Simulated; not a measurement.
**Geometry relaxation, with input and output: Al33N32 (part 1 of 2)**

The run: geometry relaxation of Al33N32 (defect cell, 65 atoms in the cell). Method and program: DFT, PBEsol, PAW, plane waves.

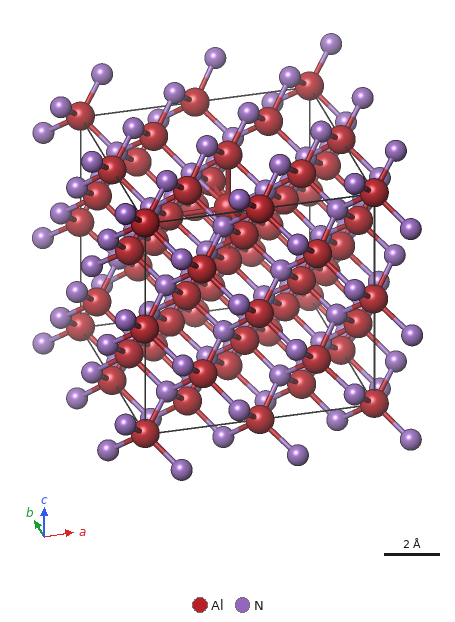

Fig. 1: The input geometry (ball-and-stick view of the cell of the calculation, seen at an oblique angle; bonded neighbours outside the cell are drawn too).

## Results in brief

| quantity | value |
| --- | --- |
| outcome | converged |
| electrons treated | 259 |
| free energy | −29505.8203 eV |
| Fermi energy | 10.818 eV |
| net moment of the cell | 3.00 μB |
| largest force (length of the vector) at the end | 0.007 eV/Å |
| hardware | 8 threads of Intel Xeon @ 2.50GHz, 14 GiB of memory available, shared host |
| wall time | 43 s (CPU time 5.2 min) |
| peak memory | 1.8 GiB |

The k-point mesh is coarse for a cell of this size, so the results may not be converged.

## Input
```yaml
crystal:
  lattice:
    - [8.755444, 0.000000, 0.000000]
    - [0.000000, 8.755444, 0.000000]
    - [0.000000, 0.000000, 8.755444]
  atoms:
    - { symbol: Al, position: [0.999998, 0.002535, 0.003583] }
    - { symbol: Al, position: [0.996321, 0.999861, 0.501394] }
    - { symbol: Al, position: [0.996515, 0.502358, 0.002702] }
    - { symbol: Al, position: [0.993268, 0.497413, 0.501164] }
    - { symbol: Al, position: [0.500327, 0.000823, 0.999213] }
    - { symbol: Al, position: [0.497684, 0.000671, 0.503234] }
    - { symbol: Al, position: [0.502616, 0.502417, 0.999958], spin: 0.091 }
    - { symbol: Al, position: [0.500775, 0.500729, 0.500262], spin: 0.091 }
    - { symbol: Al, position: [0.254275, 0.248961, 0.996703] }
    - { symbol: Al, position: [0.250522, 0.247804, 0.498288] }
    - { symbol: Al, position: [0.248520, 0.750850, 0.999481] }
    - { symbol: Al, position: [0.251063, 0.747808, 0.501511] }
    - { symbol: Al, position: [0.752990, 0.249659, 0.003714] }
    - { symbol: Al, position: [0.751355, 0.246910, 0.497686] }
    - { symbol: Al, position: [0.749612, 0.748970, 0.999447] }
    - { symbol: Al, position: [0.751571, 0.749624, 0.502883] }
    - { symbol: Al, position: [0.250895, 0.998856, 0.253420] }
    - { symbol: Al, position: [0.247404, 0.002361, 0.749779] }
    - { symbol: Al, position: [0.250877, 0.500445, 0.243940] }
    - { symbol: Al, position: [0.245698, 0.502610, 0.747173], spin: 0.091 }
    - { symbol: Al, position: [0.746657, 0.998847, 0.251075] }
    - { symbol: Al, position: [0.753093, 0.005667, 0.748193] }
    - { symbol: Al, position: [0.752154, 0.500199, 0.245059] }
    - { symbol: Al, position: [0.749250, 0.502452, 0.751499], spin: 0.091 }
    - { symbol: Al, position: [0.000631, 0.255303, 0.253768] }
    - { symbol: Al, position: [0.999694, 0.243208, 0.750343] }
    - { symbol: Al, position: [0.000561, 0.750515, 0.249053] }
    - { symbol: Al, position: [0.002464, 0.749154, 0.752654] }
    - { symbol: Al, position: [0.504094, 0.248579, 0.248620] }
    - { symbol: Al, position: [0.501148, 0.245604, 0.750095], spin: 0.091 }
    - { symbol: Al, position: [0.497613, 0.748154, 0.249223] }
    - { symbol: Al, position: [0.499919, 0.751447, 0.749331], spin: 0.091 }
    - { symbol: Al, position: [0.503007, 0.499408, 0.752837], spin: 0.091 }
    - { symbol: N, position: [0.128713, 0.123602, 0.122800] }
    - { symbol: N, position: [0.124815, 0.127928, 0.625861] }
    - { symbol: N, position: [0.124722, 0.622817, 0.121019] }
    - { symbol: N, position: [0.124741, 0.624285, 0.626472] }
    - { symbol: N, position: [0.622550, 0.122062, 0.129554] }
    - { symbol: N, position: [0.627259, 0.121709, 0.627636] }
    - { symbol: N, position: [0.627172, 0.623623, 0.120917] }
    - { symbol: N, position: [0.627729, 0.627479, 0.625309], spin: 0.091 }
    - { symbol: N, position: [0.376259, 0.376733, 0.124661] }
    - { symbol: N, position: [0.375717, 0.376441, 0.625303], spin: 0.091 }
    - { symbol: N, position: [0.375207, 0.875896, 0.123725] }
    - { symbol: N, position: [0.373638, 0.874064, 0.626529] }
    - { symbol: N, position: [0.872582, 0.371268, 0.124861] }
    - { symbol: N, position: [0.873133, 0.376040, 0.626610] }
    - { symbol: N, position: [0.879290, 0.878010, 0.126160] }
    - { symbol: N, position: [0.877831, 0.873443, 0.624449] }
    - { symbol: N, position: [0.376615, 0.121545, 0.375426] }
    - { symbol: N, position: [0.375341, 0.124067, 0.871502] }
    - { symbol: N, position: [0.374241, 0.624691, 0.377205] }
    - { symbol: N, position: [0.376590, 0.618167, 0.871492], spin: 0.091 }
    - { symbol: N, position: [0.870713, 0.125634, 0.380876] }
    - { symbol: N, position: [0.874333, 0.129578, 0.877504] }
    - { symbol: N, position: [0.877798, 0.623098, 0.378096] }
    - { symbol: N, position: [0.878919, 0.625885, 0.871991] }
    - { symbol: N, position: [0.125074, 0.375795, 0.373895] }
    - { symbol: N, position: [0.129038, 0.372567, 0.867637] }
    - { symbol: N, position: [0.128798, 0.873569, 0.373380] }
    - { symbol: N, position: [0.123431, 0.875796, 0.877452] }
    - { symbol: N, position: [0.624435, 0.376022, 0.376758] }
    - { symbol: N, position: [0.630982, 0.375597, 0.877814], spin: 0.091 }
    - { symbol: N, position: [0.623395, 0.873222, 0.377088] }
    - { symbol: N, position: [0.629581, 0.871984, 0.876401] }
  symmetry: { detect: false }
kpoints:
  mp_grid: { grid: [1, 1, 1], shift: [0.25, 0.25, 0.25] }
hamiltonian:
  xc: pbesol
magnetization:
  spin_polarized: true
scf:
  occupations: { method: fermi_dirac, width: 0.01 }
relax:
  f_tol: 0.03
  max_steps: 80
  escape_saddle: false
  adjacent_minimum: "off"
output:
  forces: true
  eigenvalues: true
  populations: true
```

Run as:
```bash
dft run in.yaml --threads 8 --pin off --max-ram 13300MiB --runs-dir r --events-out ev --progress --plain
```

## The program's output
```
Pseudopotentials: kind: paw
Functional definition: PBEsol
  exchange = pbesol_x
  correlation = pbesol_c
Crystal: 65 atoms, lattice volume = 671.173 Å³
Basis set: ecut = 420 eV, 13205 PW (Γ), exchange–correlation on 120×120×120 points (8 copies of the dense FFT grid, shifted against one another)
Bands: 196, of which v1, the nominal top of the filled ones, is band 130 counted from 1 (129 counted from 0)
Symmetry: 1 space group operations
k-points: 1
Non-local potential: Al, projectors of the file, l = 0: 2, l = 1: 2, l = 2: 1
Non-local potential: N, projectors of the file, l = 0: 2, l = 1: 2, l = 2: 1
PAW form: soft (Blöchl's): semilocal exchange-correlation on the pseudo side does not see the compensation charge
PAW frozen core: Al, regenerated for the run's functional, and the local potential with it (the file was generated under x = pbe(κ = 0.804, μ = 0.2195149727645171), c = pbe(β = 0.06672455060314922))
PAW frozen core: N, regenerated for the run's functional, and the local potential with it (the file was generated under x = pbe(κ = 0.804, μ = 0.2195149727645171), c = pbe(β = 0.06672455060314922))
PAW one-centre angular grid: Al, 110 points (default); XC on 64 Gauss nodes
PAW one-centre angular grid: N, 110 points (default); XC on 64 Gauss nodes
Initial density: superposition of atomic densities (chi_scale 0.1, normalization cell, long waves kept (reshape's long-wave potential 0.14 eV rms))
Starting moments: Σ|m| = 1.001 μB on 11 of 65 sites
Initial wavefunctions: pseudopotential atomic-orbital guess
Functional: x = pbesol(κ = 0.804, μ = 0.12345679012345678), c = pbesol(β = 0.046)
SCF iter   1: F=—  HF=-29542.923750 eV  |F-HF|=—  |Δ(HF+E_count)|=         —  Δρ=6.41e-2 (↑6.41e-2 ↓6.41e-2)  dr2=1.41e2  dr2_m=9.02e-2  M=0.986 μB ∫|m|=1.023 μB  β_m=0.30  ethr=3.10e-3  ⟨swp⟩=6.0  Hψ=1728  notcnv=0  defer=59
preconditioner: auto → Resta (q_TF=auto, 2.328 Å⁻¹)  ε∞=3.6  [insulator: Δε(μ)=0.098 eV  Ē_g=14.172 eV  σ=0.010 eV  W_gap=0.99  n_scr=146 (ndim 8)  ℏωp=23.1 eV  f_vac=0.000  D(μ)=1.51/eV (n_scr^D=0)  ε∞_Penn≈3.6]
spin=Collinear: Resta preconditioning applied to the charge; magnetization (m = ρ↑ − ρ↓) channel mixes plain (no charge-response kernel on spin).
SCF iter   2: F=—  HF=-29511.290292 eV  |F-HF|=—  |Δ(HF+E_count)|=    3.16e1  Δρ=3.12e-2 (↑3.08e-2 ↓3.12e-2)  dr2=3.33e1  dr2_m=2.33e-2  M=1.004 μB ∫|m|=1.038 μB  β_m=0.30  ethr=3.10e-3  ⟨swp⟩=3.0  Hψ=732  notcnv=0  defer=121
SCF iter   3: F=—  HF=-29502.710071 eV  |F-HF|=—  |Δ(HF+E_count)|=    8.58e0  Δρ=1.68e-2 (↑1.66e-2 ↓1.68e-2)  dr2=5.52e0  dr2_m=1.03e-2  M=1.000 μB ∫|m|=1.061 μB  β_m=0.30  ethr=3.10e-3  ⟨swp⟩=3.5  Hψ=548  notcnv=0  defer=121
SCF iter   4: F=—  HF=-29501.869535 eV  |F-HF|=—  |Δ(HF+E_count)|=   8.41e-1  Δρ=1.24e-2 (↑1.18e-2 ↓1.24e-2)  dr2=1.89e0  dr2_m=2.22e-2  M=2.149 μB ∫|m|=2.149 μB  β_m=0.30  ethr=2.13e-3  ⟨swp⟩=1.5  Hψ=453  notcnv=0  defer=122
SCF iter   5: F=—  HF=-29501.471329 eV  |F-HF|=—  |Δ(HF+E_count)|=   3.98e-1  Δρ=2.81e-3 (↑2.45e-3 ↓2.81e-3)  dr2=2.69e-1  dr2_m=1.31e-2  M=2.113 μB ∫|m|=2.115 μB  β_m=0.30  ethr=7.30e-4  ⟨swp⟩=3.0  Hψ=476  notcnv=0  defer=122
Mixer restart at iter 5: flushing history
spin-set hold released at iteration 5 (site moments contracting): the magnetisation degrees of freedom join the quasi-Newton model from the next iteration; the mixer history was flushed
SCF iter   6: F=—  HF=-29501.490048 eV  |F-HF|=—  |Δ(HF+E_count)|=   1.87e-2  Δρ=2.91e-3 (↑2.67e-3 ↓2.91e-3)  dr2=5.06e-2  dr2_m=3.73e-2  M=2.968 μB ∫|m|=2.969 μB  β_m=0.38  ethr=1.04e-4  ⟨swp⟩=2.5  Hψ=285  notcnv=0  defer=122
SCF iter   7: F=—  HF=-29501.556290 eV  |F-HF|=—  |Δ(HF+E_count)|=   6.62e-2  Δρ=2.05e-3 (↑1.97e-3 ↓2.05e-3)  dr2=2.41e-2  dr2_m=1.96e-2  M=2.999 μB ∫|m|=3.003 μB  β_m=0.41  ethr=1.95e-5  ⟨swp⟩=3.0  Hψ=516  notcnv=0  defer=122
SCF iter   8: F=—  HF=-29501.615405 eV  |F-HF|=—  |Δ(HF+E_count)|=   5.91e-2  Δρ=9.07e-4 (↑8.48e-4 ↓9.07e-4)  dr2=4.57e-3  dr2_m=3.66e-3  M=3.000 μB ∫|m|=3.015 μB  β_m=0.68  ethr=9.30e-6  ⟨swp⟩=3.5  Hψ=641  notcnv=0  defer=122
SCF iter   9: F=—  HF=-29501.630690 eV  |F-HF|=—  |Δ(HF+E_count)|=   1.53e-2  Δρ=1.82e-4 (↑1.82e-4 ↓1.56e-4)  dr2=3.81e-4  dr2_m=1.21e-4  M=3.000 μB ∫|m|=3.034 μB  β_m=0.77  ethr=1.76e-6  ⟨swp⟩=3.0  Hψ=645  notcnv=0  defer=122
SCF iter  10: F=—  HF=-29501.630709 eV  |F-HF|=—  |Δ(HF+E_count)|=   1.85e-5  Δρ=8.41e-5 (↑8.41e-5 ↓7.84e-5)  dr2=1.56e-4  dr2_m=1.76e-5  M=3.000 μB ∫|m|=3.036 μB  β_m=0.72  ethr=1.47e-7  ⟨swp⟩=2.0  Hψ=529  notcnv=0  defer=122
SCF iter  11: F=—  HF=-29501.630687 eV  |F-HF|=—  |Δ(HF+E_count)|=   2.11e-5  Δρ=4.05e-5 (↑4.05e-5 ↓3.93e-5)  dr2=3.37e-5  dr2_m=6.49e-6  M=3.000 μB ∫|m|=3.036 μB  β_m=0.86  ethr=6.02e-8  ⟨swp⟩=2.0  Hψ=529  notcnv=0  defer=122
SCF iter  12: F=—  HF=-29501.630695 eV  |F-HF|=—  |Δ(HF+E_count)|=   7.70e-6  Δρ=2.00e-5 (↑2.00e-5 ↓1.95e-5)  dr2=1.04e-5  dr2_m=1.45e-6  M=3.000 μB ∫|m|=3.036 μB  β_m=0.93  ethr=8.69e-9  ⟨swp⟩=17.5  Hψ=2883  notcnv=0
SCF iter  13: F=—  HF=-29501.630697 eV  |F-HF|=—  |Δ(HF+E_count)|=   2.14e-6  Δρ=1.06e-5 (↑9.77e-6 ↓1.06e-5)  dr2=2.54e-6  dr2_m=3.66e-7  M=3.000 μB ∫|m|=3.036 μB  β_m=0.88  ethr=4.03e-9  ⟨swp⟩=4.0  Hψ=1087  notcnv=0
SCF iter  14: F=-29501.630698 eV  HF=-29501.630698 eV  |F-HF|=7.16e-8  |Δ(HF+E_count)|=   7.95e-7  Δρ=2.20e-6 (↑2.20e-6 ↓2.13e-6)  dr2=1.07e-7  dr2_m=8.60e-9  M=3.000 μB ∫|m|=3.036 μB  ethr=9.82e-10  ⟨swp⟩=5.0  Hψ=1090  notcnv=0
SCF 1 converged in 14 iterations: F = -29501.630698 eV  dr2 = 1.07e-7
  greatest PAW one-centre occupation: 0.802 electrons in one spin orbital (limit 2), on the N atom at site 40 (counted from 0), in its partial waves of l = 0
relax step   1: F+E_penalty+E_count = -29501.63069806 eV  Δ(F+E_penalty+E_count) = +0.000e0 eV  max|allowed force component| = 5.942e0 eV/Å  Δτ_max = 0.0000 Å  (14 SCF iters, dr2 threshold 2.25e-5 eV, accepted)
Initial density: handed on by an earlier stage of this run
Starting moments: Σ|m| = 1.001 μB on 11 of 65 sites; this step starts from the density that it was given
Initial wavefunctions: those handed on with the density
iter 1 solved again at ethr=4.03e-4 eV; its pass at ethr=3.10e-3 eV (dr2=1.04e0 eV) is discarded
SCF iter   1: F=—  HF=-29504.580882 eV  |F-HF|=—  |Δ(HF+E_count)|=         —  Δρ=5.13e-3 (↑5.13e-3 ↓3.10e-3)  dr2=1.05e0  dr2_m=2.54e-2  M=3.000 μB ∫|m|=3.034 μB  β_m=0.30  ethr=4.03e-4  ⟨swp⟩=1.0  Hψ=1395  notcnv=0  defer=110
preconditioner: auto → Resta (q_TF=auto, 2.328 Å⁻¹)  ε∞=4.1  [insulator: Δε(μ)=0.294 eV  Ē_g=13.162 eV  σ=0.010 eV  W_gap=1.00  n_scr=146 (ndim 8)  ℏωp=23.1 eV  f_vac=0.000  D(μ)=0.00/eV (n_scr^D=0)  ε∞_Penn≈4.1]
spin=Collinear: Resta preconditioning applied to the charge; magnetization (m = ρ↑ − ρ↓) channel mixes plain (no charge-response kernel on spin).
SCF iter   2: F=—  HF=-29504.440973 eV  |F-HF|=—  |Δ(HF+E_count)|=   1.40e-1  Δρ=2.83e-3 (↑2.83e-3 ↓1.89e-3)  dr2=2.94e-1  dr2_m=8.23e-3  M=3.000 μB ∫|m|=3.034 μB  β_m=0.47  ethr=4.03e-4  ⟨swp⟩=2.0  Hψ=284  notcnv=0  defer=110
SCF iter   3: F=—  HF=-29504.392951 eV  |F-HF|=—  |Δ(HF+E_count)|=   4.80e-2  Δρ=6.47e-4 (↑6.47e-4 ↓5.90e-4)  dr2=8.15e-3  dr2_m=2.75e-4  M=3.000 μB ∫|m|=3.040 μB  β_m=0.56  ethr=1.13e-4  ⟨swp⟩=3.0  Hψ=570  notcnv=0  defer=122
relax step   2: F+E_penalty+E_count = -29504.39175721 eV  Δ(F+E_penalty+E_count) = -2.761e0 eV  max|allowed force component| = 3.388e0 eV/Å  Δτ_max = 0.1024 Å  (6 SCF iters, dr2 threshold 1.00e-4 eV, accepted)
preconditioner: auto → Resta (q_TF=auto, 2.328 Å⁻¹)  ε∞=4.1  [insulator: Δε(μ)=0.293 eV  Ē_g=13.180 eV  σ=0.010 eV  W_gap=1.00  n_scr=146 (ndim 8)  ℏωp=23.1 eV  f_vac=0.000  D(μ)=0.00/eV (n_scr^D=0)  ε∞_Penn≈4.1]
spin=Collinear: Resta preconditioning applied to the charge; magnetization (m = ρ↑ − ρ↓) channel mixes plain (no charge-response kernel on spin).
relax step   3: F+E_penalty+E_count = -29505.80767786 eV  Δ(F+E_penalty+E_count) = -1.416e0 eV  max|allowed force component| = 2.367e-1 eV/Å  Δτ_max = 0.1393 Å  (7 SCF iters, dr2 threshold 1.00e-4 eV, accepted)
preconditioner: auto → Resta (q_TF=auto, 2.328 Å⁻¹)  ε∞=4.1  [insulator: Δε(μ)=0.318 eV  Ē_g=13.150 eV  σ=0.010 eV  W_gap=1.00  n_scr=146 (ndim 8)  ℏωp=23.1 eV  f_vac=0.000  D(μ)=0.00/eV (n_scr^D=0)  ε∞_Penn≈4.1]
spin=Collinear: Resta preconditioning applied to the charge; magnetization (m = ρ↑ − ρ↓) channel mixes plain (no charge-response kernel on spin).
SCF iter   6: F=-29505.817352 eV  HF=-29505.817353 eV  |F-HF|=1.81e-7  |Δ(HF+E_count)|=   8.89e-8  Δρ=3.26e-6 (↑3.26e-6 ↓3.17e-6)  dr2=2.59e-7  dr2_m=3.52e-9  M=3.000 μB ∫|m|=3.071 μB  ethr=3.70e-10  ⟨swp⟩=1.0  Hψ=933  notcnv=0
SCF 4 converged in 6 iterations: F = -29505.817352 eV  dr2 = 2.59e-7
  greatest PAW one-centre occupation: 0.790 electrons in one spin orbital (limit 2), on the N atom at site 64 (counted from 0), in its partial waves of l = 0
relax step   4: F+E_penalty+E_count = -29505.81735235 eV  Δ(F+E_penalty+E_count) = -9.674e-3 eV  max|allowed force component| = 9.387e-2 eV/Å  Δτ_max = 0.0208 Å  (6 SCF iters, dr2 threshold 3.50e-6 eV, accepted)
SCF iter   1: F=—  HF=-29505.820929 eV  |F-HF|=—  |Δ(HF+E_count)|=         —  Δρ=2.89e-4 (↑2.72e-4 ↓2.89e-4)  dr2=2.81e-3  dr2_m=4.38e-6  M=3.000 μB ∫|m|=3.071 μB  β_m=0.30  ethr=1.40e-5  ⟨swp⟩=3.0  Hψ=757  notcnv=0  defer=118
preconditioner: auto → Resta (q_TF=auto, 2.328 Å⁻¹)  ε∞=4.1  [insulator: Δε(μ)=0.315 eV  Ē_g=13.150 eV  σ=0.010 eV  W_gap=1.00  n_scr=146 (ndim 8)  ℏωp=23.1 eV  f_vac=0.000  D(μ)=0.00/eV (n_scr^D=0)  ε∞_Penn≈4.1]
spin=Collinear: Resta preconditioning applied to the charge; magnetization (m = ρ↑ − ρ↓) channel mixes plain (no charge-response kernel on spin).
SCF iter   2: F=—  HF=-29505.820387 eV  |F-HF|=—  |Δ(HF+E_count)|=   5.42e-4  Δρ=1.92e-4 (↑1.78e-4 ↓1.92e-4)  dr2=1.15e-3  dr2_m=2.41e-6  M=3.000 μB ∫|m|=3.071 μB  β_m=0.57  ethr=1.09e-6  ⟨swp⟩=1.0  Hψ=452  notcnv=0  defer=118
SCF iter   3: F=—  HF=-29505.820002 eV  |F-HF|=—  |Δ(HF+E_count)|=   3.85e-4  Δρ=3.97e-5 (↑3.97e-5 ↓3.91e-5)  dr2=3.53e-5  dr2_m=2.52e-7  M=3.000 μB ∫|m|=3.071 μB  β_m=0.59  ethr=4.43e-7  ⟨swp⟩=2.5  Hψ=469  notcnv=0  defer=118
SCF iter   4: F=—  HF=-29505.819735 eV  |F-HF|=—  |Δ(HF+E_count)|=   2.66e-4  Δρ=1.37e-5 (↑1.34e-5 ↓1.37e-5)  dr2=4.52e-6  dr2_m=3.75e-8  M=3.000 μB ∫|m|=3.071 μB  β_m=0.70  ethr=1.36e-8  ⟨swp⟩=2.0  Hψ=501  notcnv=0  defer=118
SCF iter   5: F=—  HF=-29505.819735 eV  |F-HF|=—  |Δ(HF+E_count)|=   4.77e-7  Δρ=2.99e-6 (↑2.79e-6 ↓2.99e-6)  dr2=1.98e-7  dr2_m=4.38e-9  M=3.000 μB ∫|m|=3.071 μB  β_m=0.76  ethr=1.75e-9  ⟨swp⟩=2.0  Hψ=458  notcnv=0  defer=118
iter 6 did not close the SCF: its close was put off for a magnetic moment that had not settled (scf_convergence_deferred on its scf_iter line)
SCF iter   6: F=-29505.819735 eV  HF=-29505.819735 eV  |F-HF|=4.12e-8  |Δ(HF+E_count)|=   1.29e-8  Δρ=1.55e-6 (↑1.55e-6 ↓1.49e-6)  dr2=5.77e-8  dr2_m=4.13e-10  M=3.000 μB ∫|m|=3.071 μB  β_m=0.68  ethr=3.86e-11  ⟨swp⟩=12.0  Hψ=1883  notcnv=0
SCF iter   7: F=-29505.819735 eV  HF=-29505.819735 eV  |F-HF|=2.98e-10  |Δ(HF+E_count)|=   9.39e-9  Δρ=3.11e-7 (↑3.10e-7 ↓3.11e-7)  dr2=1.85e-9  dr2_m=7.67e-11  M=3.000 μB ∫|m|=3.071 μB  ethr=2.23e-11  ⟨swp⟩=1.0  Hψ=933  notcnv=0
SCF 5 converged in 7 iterations: F = -29505.819735 eV  dr2 = 1.85e-9
  greatest PAW one-centre occupation: 0.790 electrons in one spin orbital (limit 2), on the N atom at site 56 (counted from 0), in its partial waves of l = 0
relax step   5: F+E_penalty+E_count = -29505.81973494 eV  Δ(F+E_penalty+E_count) = -2.383e-3 eV  max|allowed force component| = 3.792e-2 eV/Å  Δτ_max = 0.0093 Å  (7 SCF iters, accepted)
SCF iter   1: F=—  HF=-29505.820670 eV  |F-HF|=—  |Δ(HF+E_count)|=         —  Δρ=8.38e-5 (↑8.14e-5 ↓8.38e-5)  dr2=1.92e-4  dr2_m=2.57e-7  M=3.000 μB ∫|m|=3.071 μB  β_m=0.30  ethr=9.83e-7  ⟨swp⟩=2.0  Hψ=742  notcnv=0  defer=118
preconditioner: auto → Resta (q_TF=auto, 2.328 Å⁻¹)  ε∞=4.1  [insulator: Δε(μ)=0.316 eV  Ē_g=13.150 eV  σ=0.010 eV  W_gap=1.00  n_scr=146 (ndim 8)  ℏωp=23.1 eV  f_vac=0.000  D(μ)=0.00/eV (n_scr^D=0)  ε∞_Penn≈4.1]
spin=Collinear: Resta preconditioning applied to the charge; magnetization (m = ρ↑ − ρ↓) channel mixes plain (no charge-response kernel on spin).
SCF iter   2: F=—  HF=-29505.820632 eV  |F-HF|=—  |Δ(HF+E_count)|=   3.75e-5  Δρ=5.73e-5 (↑5.54e-5 ↓5.73e-5)  dr2=8.98e-5  dr2_m=1.51e-7  M=3.000 μB ∫|m|=3.071 μB  β_m=0.61  ethr=7.41e-8  ⟨swp⟩=1.0  Hψ=452  notcnv=0  defer=118
SCF iter   3: F=—  HF=-29505.820328 eV  |F-HF|=—  |Δ(HF+E_count)|=   3.05e-4  Δρ=1.06e-5 (↑1.05e-5 ↓1.06e-5)  dr2=2.20e-6  dr2_m=9.00e-9  M=3.000 μB ∫|m|=3.071 μB  β_m=0.60  ethr=3.47e-8  ⟨swp⟩=2.5  Hψ=492  notcnv=0  defer=118
SCF iter   4: F=—  HF=-29505.820327 eV  |F-HF|=—  |Δ(HF+E_count)|=   3.93e-7  Δρ=4.00e-6 (↑3.89e-6 ↓4.00e-6)  dr2=2.67e-7  dr2_m=2.43e-9  M=3.000 μB ∫|m|=3.071 μB  β_m=0.75  ethr=8.51e-10  ⟨swp⟩=2.0  Hψ=525  notcnv=0  defer=118
SCF iter   5: F=-29505.820327 eV  HF=-29505.820327 eV  |F-HF|=7.04e-9  |Δ(HF+E_count)|=   1.39e-8  Δρ=8.36e-7 (↑7.80e-7 ↓8.36e-7)  dr2=1.68e-8  dr2_m=1.76e-10  M=3.000 μB ∫|m|=3.071 μB  ethr=3.86e-11  ⟨swp⟩=10.0  Hψ=1661  notcnv=0
SCF 6 converged in 5 iterations: F = -29505.820327 eV  dr2 = 1.68e-8
relax step   6: F+E_penalty+E_count = -29505.82032712 eV  Δ(F+E_penalty+E_count) = -5.922e-4 eV  max|allowed force component| = 5.526e-3 eV/Å  Δτ_max = 0.0021 Å  (5 SCF iters, accepted)
```

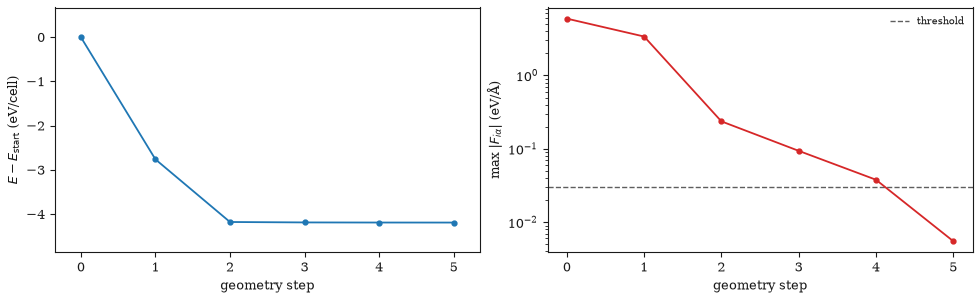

Fig. 2: Progress of the relaxation, step by step (the first geometry is step 0 here and step 1 in the log).
